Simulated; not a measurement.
# A bilayer of two SnO₂ sheets of the 1H type: two sheets slid over each other, part 2 of 3

How does the energy of a bilayer of two SnO₂ sheets of the 1H type (6 atoms in the cell) change over two coordinates at once? A grid of runs gives the map.

DFT PBE+D3(BJ), scalar-relativistic, plane waves, PAW.

### Step 8. Grid point (0/6, 1/6) of the map's two axes

File input.yaml:

```yaml
crystal:
  lattice:
    - [3.0899079648, 0.0, 0.0]
    - [-1.5449539824, 2.6759387929, 0.0]
    - [0.0, 0.0, 22.4214614144]
  atoms:
    - { symbol: Sn, position: [0.0, 0.0, 0.2555750157] }
    - { symbol: O, position: [0.3333333333, 0.6666666667, 0.3104494653] }
    - { symbol: O, position: [0.3333333333, 0.6666666667, 0.2007005662] }
    - { symbol: Sn, position: [0.0, 0.1666666667, 0.4946642797] }
    - { symbol: O, position: [0.3333333333, 0.8333333333, 0.5495387293] }
    - { symbol: O, position: [0.3333333333, 0.8333333333, 0.4397898302] }
basis:
  ecutwfc: 420
kpoints:
  mp_grid: { grid: [9, 9, 1] }
hamiltonian:
  xc: pbe
  pseudopotentials: { kind: paw, paw: { folder: soft_1 } }
  dispersion: d3bj
scf:
  occupations: { method: gaussian, width: 0.05 }
output:
  forces: true
  eigenvalues: true
  write_density: true
  write_potential: true
  elf: true
  volumetric_format: npy
efield:
  axis: 3
  dipole_correction: true
  ramp_width: 0.04
```

On the command line:

```bash
$ dft run input.yaml --threads 1 --pin off --max-ram 3072MiB --backend cpu --events-out ev --progress --plain --runs-dir out
```

The log of the run:

```text
Warning: RAYON_NUM_THREADS=1 ignored (pool sized by the plan → 1); use --threads N
Engine: dft, x86_64-unknown-linux-gnu
Pseudopotentials: kind: paw
Pseudopotential: Sn, paw, valence charge 14, recommended cutoff 420 eV (normal), <dir>
Pseudopotential: O, paw, valence charge 6, recommended cutoff 420 eV (normal), <dir>
Functional definition: PBE
  parameter kappa = 0.804
  parameter beta = 0.06672455060314922
  exchange = pbe_x(kappa = kappa, mu = beta*pi^2/3)
  correlation = pbe_c(beta = beta)
Crystal: 6 atoms, lattice volume = 185.390 Å³
Basis set: ecut = 420 eV, 3615 PW (Γ), exchange–correlation on 48×48×300 points (8 copies of the dense FFT grid, shifted against one another)
Bands: 32, of which v1, the nominal top of the filled ones, is band 26 counted from 1 (25 counted from 0)
Symmetry: 1 space group operations
k-points: 41 of 81 (time reversal used)
Non-local potential: Sn, projectors of the file, l = 0: 2, l = 1: 2, l = 2: 2, l = 3: 1
Non-local potential: O, projectors of the file, l = 0: 2, l = 1: 2, l = 2: 1
PAW form: soft (Blöchl's): semilocal exchange-correlation on the pseudo side does not see the compensation charge
PAW one-centre angular grid: Sn, 590 points (default); XC on 64 Gauss nodes
PAW one-centre angular grid: O, 110 points (default); XC on 64 Gauss nodes
Initial density: superposition of atomic densities (neutral atoms: chi_scale 0, normalization atom)
Initial wavefunctions: pseudopotential atomic-orbital guess
Functional: x = pbe(κ = 0.804, μ = 0.2195149727645171), c = pbe(β = 0.06672455060314922)
SCF iter   1: F=—  HF=-14321.018791 eV  |F-HF|=—  |Δ(HF+E_count)|=         —  Δρ=9.98e-2  dr2=2.23e1  ethr=3.10e-3  p=-0.000 e·Å  D=-2.14e-7 V/Å  ΔV_dip=0.00 eV  dr2_dipole=2.79e-9  V_vac-E_F(+/−)=9.48/9.48 eV  ⟨swp⟩=7.9  Hψ=6783  notcnv=0
efield: sawtooth ramp at fractional position 0.8551 (placed from the atoms, in the widest stretch of the axis that holds none; the zero of the levels goes with the place), width 0.0400; the density the first Hamiltonian is built on has a dipole p = -0.000 e·Å; the dipole correction subtracts the counter field D = -2.14e-7 V/Å, which shifts the + side's vacuum level by +0.00 eV against the − side's; the planar-averaged density in the ramp window peaks in size at 2.4e-6 e/Å³
preconditioner: auto → none  [insulator: Δε(μ)=2.208 eV  Ē_g=17.765 eV  σ=0.050 eV  W_gap=1.00  n_scr=14 (ndim 8)  ℏωp=19.7 eV  f_vac=0.536  D(μ)=0.00/eV (n_scr^D=0)  ε∞_Penn≈2.2]
SCF iter   2: F=—  HF=-14318.005586 eV  |F-HF|=—  |Δ(HF+E_count)|=    3.01e0  Δρ=8.51e-2  dr2=1.11e1  ethr=3.10e-3  p=0.000 e·Å  D=3.67e-5 V/Å  ΔV_dip=-0.00 eV  dr2_dipole=2.07e-7  V_vac-E_F(+/−)=7.57/7.57 eV  ⟨swp⟩=4.0  Hψ=4076  notcnv=0  defer=79
preconditioner: auto → LDOS  [insulator: Δε(μ)=0.284 eV  Ē_g=18.146 eV  σ=0.050 eV  W_gap=0.66  n_scr=14 (ndim 8)  ℏωp=19.7 eV  f_vac=0.555  D(μ)=2.21/eV (n_scr^D=10)  ε∞_Penn≈2.2  β→1.0]
SCF iter   3: F=—  HF=-14315.161862 eV  |F-HF|=—  |Δ(HF+E_count)|=    2.84e0  Δρ=9.35e-3  dr2=9.23e-2  ethr=3.10e-3  p=-0.000 e·Å  D=-2.65e-4 V/Å  ΔV_dip=0.01 eV  dr2_dipole=3.23e-6  V_vac-E_F(+/−)=8.36/8.35 eV  ⟨swp⟩=4.3  Hψ=3611  notcnv=0  defer=77
SCF iter   4: F=—  HF=-14315.157862 eV  |F-HF|=—  |Δ(HF+E_count)|=   4.00e-3  Δρ=1.43e-3  dr2=4.89e-3  ethr=1.78e-4  p=0.000 e·Å  D=2.69e-5 V/Å  ΔV_dip=-0.00 eV  dr2_dipole=1.54e-6  V_vac-E_F(+/−)=8.17/8.17 eV  ⟨swp⟩=2.3  Hψ=2383  notcnv=0  defer=78
SCF iter   5: F=—  HF=-14315.156318 eV  |F-HF|=—  |Δ(HF+E_count)|=   1.54e-3  Δρ=3.98e-4  dr2=1.58e-4  ethr=9.40e-6  p=-0.000 e·Å  D=-1.92e-4 V/Å  ΔV_dip=0.00 eV  dr2_dipole=3.24e-7  V_vac-E_F(+/−)=8.13/8.12 eV  ⟨swp⟩=2.8  Hψ=2432  notcnv=0  defer=78
SCF iter   6: F=—  HF=-14315.156451 eV  |F-HF|=—  |Δ(HF+E_count)|=   1.33e-4  Δρ=1.86e-4  dr2=5.88e-5  ethr=3.04e-7  p=-0.000 e·Å  D=-5.60e-7 V/Å  ΔV_dip=0.00 eV  dr2_dipole=5.16e-9  V_vac-E_F(+/−)=8.12/8.12 eV  ⟨swp⟩=3.1  Hψ=2702  notcnv=0  defer=78
SCF iter   7: F=—  HF=-14315.156462 eV  |F-HF|=—  |Δ(HF+E_count)|=   1.07e-5  Δρ=5.67e-5  dr2=5.27e-6  ethr=1.13e-7  p=-0.000 e·Å  D=-1.29e-4 V/Å  ΔV_dip=0.00 eV  dr2_dipole=9.36e-8  V_vac-E_F(+/−)=8.12/8.12 eV  ⟨swp⟩=2.4  Hψ=1968  notcnv=0  defer=78
SCF iter   8: F=—  HF=-14315.156465 eV  |F-HF|=—  |Δ(HF+E_count)|=   3.30e-6  Δρ=1.48e-5  dr2=4.36e-7  ethr=1.01e-8  p=-0.000 e·Å  D=-8.64e-5 V/Å  ΔV_dip=0.00 eV  dr2_dipole=5.35e-8  V_vac-E_F(+/−)=8.12/8.12 eV  ⟨swp⟩=3.1  Hψ=2294  notcnv=0  defer=78
SCF iter   9: F=—  HF=-14315.156466 eV  |F-HF|=—  |Δ(HF+E_count)|=   6.39e-7  Δρ=6.63e-6  dr2=1.38e-7  ethr=1.92e-10  p=-0.000 e·Å  D=-8.09e-5 V/Å  ΔV_dip=0.00 eV  dr2_dipole=3.77e-8  V_vac-E_F(+/−)=8.12/8.12 eV  ⟨swp⟩=23.2  Hψ=13784  notcnv=0
SCF iter  10: F=-14315.156466 eV  HF=-14315.156466 eV  |F-HF|=9.05e-8  |Δ(HF+E_count)|=   3.16e-7  Δρ=3.32e-6  dr2=6.90e-8  ethr=1.92e-10  p=-0.000 e·Å  D=-6.92e-5 V/Å  ΔV_dip=0.00 eV  dr2_dipole=2.88e-8  V_vac-E_F(+/−)=8.12/8.12 eV  ⟨swp⟩=13.1  Hψ=10854  notcnv=0
SCF 1 converged in 10 iterations: F = -14315.156466 eV  dr2 = 6.90e-8
WARN: The output density's exchange-correlation potential varies sharply where the density is thin. Do not read a vacuum level from v_tot or v_xc, or from such a field of the output density. On a cell that repeats whose density bears no net charge and no dipole along the vacuum's axis use v_es (v_loc + v_h of the components); under efield.dipole_correction with no amplitude use v_es + v_field, which holds any external_charges[].barrier, or the levels of the report's work_function block, which leave it out; under a non-zero efield.amplitude the vacuum is tilted and has no level; on a cell that repeats and bears such a dipole with no correction it is tilted too, and efield.dipole_correction with no amplitude gives each side of its ramp a level where efield: is served; in a cell that repeats whose density bears a net charge (total_charge, or a fill off its count) it is curved and has none; of a slab under crystal.periodic whose density bears no net charge use v_es, which has a level on each side, short of where the two are joined; of another it falls or rises all the way out and has none; of a slab beside external_charges read slab_vacuum_level instead, which it has where they leave it neutral. The grid or the basis barely resolves most such structure, and the values can differ between equally converged runs; as a rule a tighter scf.convergence.dr2_threshold does not remove it. Where the density itself ripples (under the LDA too) a higher basis.ecutwfc lessens it. The files hold the spikes' plane waves up to the density's cutoff. Files: v_tot_of_output_density and the like, and their columns of v_z.tsv (output.write_potential); v_xc_of_output_density and the like, and their columns of v_comp_z.tsv (output.write_potential_components). Measured: with its Gaussian average of σ = 0.25 Å subtracted twice, the exchange-correlation potential is over 0.1 eV at 3 of the grid points where the equally averaged density (valence and model cores) is under 1e-3 e/Å³, and 0.113 eV at the most among them, at an averaged density of 1.2e-7 e/Å³. The input density's (outcome.potential() and, of a run that writes arrays, v_tot and v_xc) is over 0.1 eV, so measured, at 1441 points of its own thin density, 0.487 eV at the most. See output.write_potential in the manual, Limitations
SCF converged after 10 iterations
Free energy (F): -14315.156466 eV
Harris-Foulkes:  -14315.156466 eV  (|F-HF|=9.05e-8)
Internal energy: -14315.156466 eV  (E = F + TS)
E sigma→0 (E₀):  -14315.156466 eV
Fermi energy:    -1.085542 eV
Dipole field:    D = 0.000168 V/Å  (p = 0.000172 e·Å, saw-weighted, corrected)
Work function:   Φ+ = 8.1155 eV   Φ− = 8.1193 eV
Levels:          The Fermi level and band energies are counted from a zero that moves with the ramp; work functions are not
--- Per-component energies (eV) ---
  E_band       = -687.675532
  E_kinetic    = 1008.026850
  E_local      = -39103.238703  (includes V_loc(G=0)·N_el)
  E_nonlocal   = 498.998407
  E_hartree    = 19128.672846
  E_xc         = -535.366415
  E_vxc        = -522.894478  (∫ρ·V_xc dr)
  E_paw        = -9393.675775  (= ΣΔE_a)
  E_vpaw       = -825.918075  (= ΣTr[D̂ρ^β])
  E_aug_tail   = 0.003386  (compensation charges beyond the density's cutoff)
  E_efield     = 0.000000  (sawtooth field / dipole correction)
  E_vefield    = 0.000000  (∫n·V_field dr)
  E_ewald      = 14082.304164
  E_disp       = -0.881225  (pairwise vdW)
  E_smearing   = -0.000000  (= −TS)
  E_closure    = 0.000000  (closes the sum)
  Σ components = -14315.156466   (vs F -14315.156466, Δ=0.00e0)
--- Forces (eV/Å), atoms counted from 1 ---
  atom   1  Sn     0.00165227    -0.00046087     0.00915394
  atom   2  O      0.01682582    -0.03196424    -0.04365195
  atom   3  O     -0.00222598     0.00427612     0.00753133
  atom   4  Sn     0.00042728     0.00166043    -0.00875477
  atom   5  O      0.00258872    -0.00406337    -0.00754878
  atom   6  O     -0.01926743     0.03055103     0.04327196
  max |Σ_I F_I| component: 1.75e-6 eV/Å
--- Band table (eV; the first three rows and the last of 41) ---
  k-point 0: bands = ["-22.1952", "-22.1952", "-22.1938", "-22.1938", "-22.1239", "-22.1225", "-21.8619", "-21.8616", "-21.8605", "-21.8601", "-19.9608", "-19.9253", "-18.2672", "-18.2099", "-7.1654", "-6.9701", "-2.8177", "-2.8121", "-2.7972", "-2.7923", "-2.4197", "-2.2661", "-2.2614", "-2.2429", "-2.2393", "-1.8991", "-0.9015", "-0.5276", "4.1966", "4.5307", "6.7317", "6.9393"]
  k-point 1: bands = ["-22.2620", "-22.2604", "-22.1561", "-22.1547", "-22.0672", "-22.0659", "-21.9413", "-21.9399", "-21.8692", "-21.8675", "-19.8068", "-19.7719", "-18.1119", "-18.0561", "-7.2059", "-7.0421", "-3.5253", "-3.3841", "-2.9805", "-2.9568", "-2.7250", "-2.6902", "-2.3129", "-2.2868", "-2.2595", "-1.8031", "-0.1965", "0.0600", "4.7835", "5.0976", "6.9644", "7.1766"]
  k-point 2: bands = ["-22.3831", "-22.3813", "-22.1215", "-22.1195", "-22.0558", "-22.0544", "-21.9686", "-21.9673", "-21.8877", "-21.8860", "-19.3908", "-19.3571", "-17.7332", "-17.6809", "-7.4320", "-7.3430", "-4.4718", "-4.2260", "-3.6728", "-3.6163", "-3.3801", "-3.3550", "-2.3419", "-2.3119", "-2.1091", "-1.6393", "0.8621", "1.0177", "5.8974", "5.9751", "6.0718", "6.3711"]
  k-point 40: bands = ["-22.5134", "-22.5115", "-22.3618", "-22.3592", "-21.9438", "-21.9427", "-21.9377", "-21.9363", "-21.8194", "-21.8177", "-18.5500", "-18.5170", "-17.1094", "-17.0622", "-8.2084", "-8.1725", "-5.0863", "-4.9168", "-4.8290", "-4.7432", "-4.3536", "-4.2345", "-2.6273", "-2.5914", "-1.7598", "-1.3662", "2.2163", "2.3189", "3.7339", "3.8334", "7.9271", "8.1286"]
```

Wall time 9.6 s (1 thread of AMD EPYC 9R45 (Zen 5), shared host); peak memory 0.54 GiB.

Read from this run: gap on the mesh 0.37 eV (a mesh can miss band crossings, so it may be none).

The maps below are laid out on this run's own conventional cell (a, b, c = 3.090, 5.352, 22.421 Å).

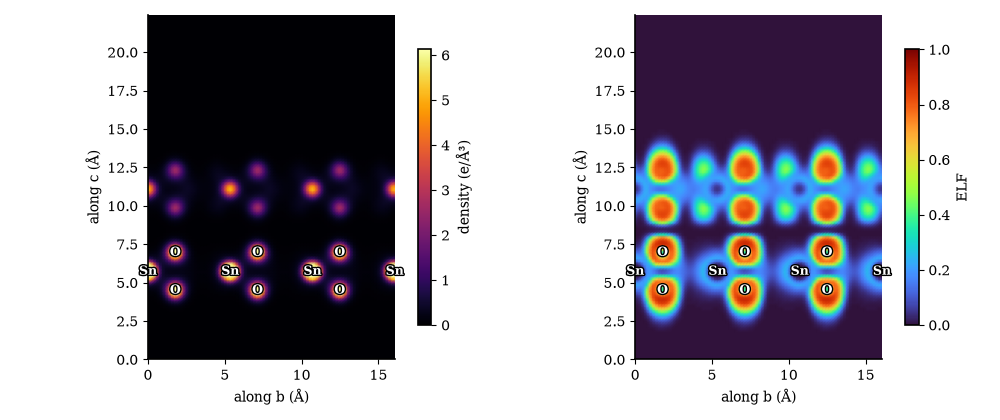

Density (left) and ELF (right) in a lattice plane of the grid's cell (edges 5.35 and 22.42 Å, at 0.000 of the third edge), which holds Sn and O. Only atoms in the plane are labelled; the density scale stops at 6.13 e/Å³. Both are smooth fields of the valence electrons: close to the nuclei they are not physical.

The highest ELF values outside the cores: 0.89 beside O, off the lines to its neighbours, 0.6 Å from O; 0.89 in the shell around O, 0.6 Å from O.

### Step 9. Point (0/6, 3/6) of the map's two axes

Edit input.yaml of step 8 so:

```diff
@@ -9,5 +9,5 @@
     - { symbol: O, position: [0.3333333333, 0.6666666667, 0.2007005662] }
-    - { symbol: Sn, position: [0.0, 0.1666666667, 0.4946642797] }
-    - { symbol: O, position: [0.3333333333, 0.8333333333, 0.5495387293] }
-    - { symbol: O, position: [0.3333333333, 0.8333333333, 0.4397898302] }
+    - { symbol: Sn, position: [0.0, 0.5, 0.4946642797] }
+    - { symbol: O, position: [0.3333333333, 1.1666666667, 0.5495387293] }
+    - { symbol: O, position: [0.3333333333, 1.1666666667, 0.4397898302] }
 basis:
@@ -25,6 +25,2 @@
   eigenvalues: true
-  write_density: true
-  write_potential: true
-  elf: true
-  volumetric_format: npy
 efield:
```

On the command line:

```bash
$ dft run input.yaml --threads 1 --pin off --max-ram 3072MiB --backend cpu --events-out ev --progress --plain --runs-dir out
```

The log of the run (excerpt; [...] marks lines left out):

```text
[...]
SCF converged after 9 iterations
Free energy (F): -14315.183300 eV
[...]
E sigma→0 (E₀):  -14315.183300 eV
Fermi energy:    -1.135949 eV
Dipole field:    D = 0.000091 V/Å  (p = 0.000094 e·Å, saw-weighted, corrected)
Work function:   Φ+ = 8.1585 eV   Φ− = 8.1605 eV
Levels:          The Fermi level and band energies are counted from a zero that moves with the ramp; work functions are not
[...]
--- Forces (eV/Å), atoms counted from 1 ---
  atom   1  Sn     0.00410485     0.00236993     0.05104948
  atom   2  O     -0.00479941    -0.00277094    -0.00008572
  atom   3  O      0.00069491     0.00040120     0.01051547
  atom   4  Sn     0.00410393     0.00236941    -0.05073222
  atom   5  O      0.00069458     0.00040102    -0.01057782
  atom   6  O     -0.00479969    -0.00277110    -0.00019373
[...]
--- Band table (eV; the first three rows and the last of 25) ---
[...]
```

Wall time 4.7 s (1 thread of AMD EPYC 9R45 (Zen 5), shared host); peak memory 0.48 GiB.

From the log: gap on the mesh 0.47 eV (a mesh can miss band crossings, so it may be none).

(Part 2 of 3 ends here.)
